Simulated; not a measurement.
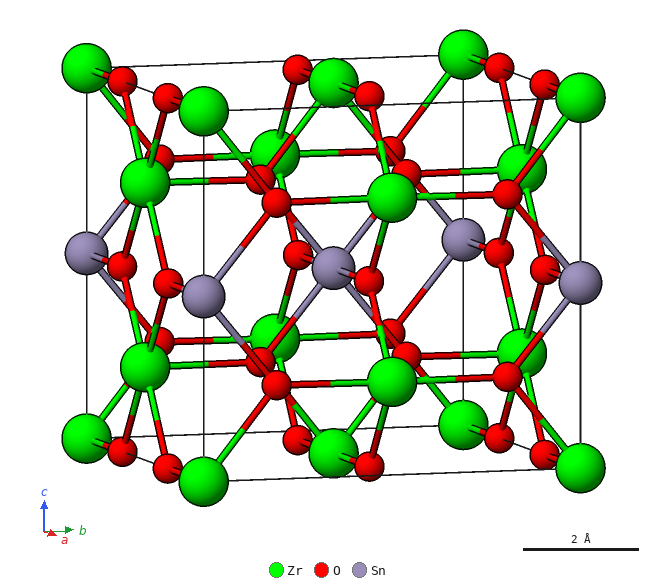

This ball-and-stick model is shown slightly off an axis. Thin lines show the conventional unit cell, with boundary atoms drawn in all their periodic places.

Zr$_{3}$SnO$_{8}$, space group Cmmm (No. 65), a = 6.831 Å, b = 6.872 Å, c = 6.489 Å, α = 90.00°, β = 90.00°, γ = 90.00°. Provenance: a structure type filled with these elements by a generator (whether the compound takes this form wasn't checked). Earlier steps of the study may have refined or changed the cell and positions. The program was used for an electronic-structure calculation on it.

This one geometry was computed with an electronic-structure code (DFT, plane waves, PAW) at five levels of theory: r2SCAN, PBE with spin-orbit coupling, HSE06, PBE and PBE0. It was relaxed beforehand with r2SCAN.

> Which level gives the highest pressure at this volume, and what does that say about its equilibrium volume?

Highest: PBE with spin-orbit coupling (4.2 GPa) and PBE (4.2 GPa), which points to the largest equilibrium volume. Lowest, with the smallest volume: HSE06 (-1.9 GPa) and PBE0 (-1.9 GPa). Levels within 0.5 GPa of each other can't be told apart.

> How does the band gap change with the level of theory?

PBE: a gap of 2.76 eV, direct; PBE with spin-orbit coupling: a gap of 2.77 eV, direct; r2SCAN: a gap of 3.33 eV, direct; HSE06: a gap of 4.39 eV, direct; PBE0: a gap of 5.14 eV, direct.

> Collect the results in a table.

| level | cutoff (eV) | k-mesh of the run's cell | gap (eV) | pressure (GPa) |
| --- | --- | --- | --- | --- |
| r2SCAN | 500 | 6×6×4 | 3.33 | 0.0 |
| PBE with spin-orbit coupling | 420 | 6×6×4 | 2.77 | 4.2 |
| HSE06 | 420 | 4×4×2 | 4.39 | -1.9 |
| PBE | 420 | 6×6×4 | 2.76 | 4.2 |
| PBE0 | 420 | 4×4×2 | 5.14 | -1.9 |

Gaps are taken on the k-mesh, the band path or extra points of each run.

Time and hardware: 5 timed runs behind this (inputs of 12 atoms) took 3.1 to 48 s of wall time each (median 7 s), on one NVIDIA H100 GPU, with 2 threads of AMD EPYC 7R13 (Zen 3). For example: PBE band structure, 3.1 s; r2SCAN single point, 3.6 s; PBE0 single point, 44 s; HSE06 single point, 48 s. Each time covers all that its run computed. The hosts were shared with other jobs. The program was a development build.
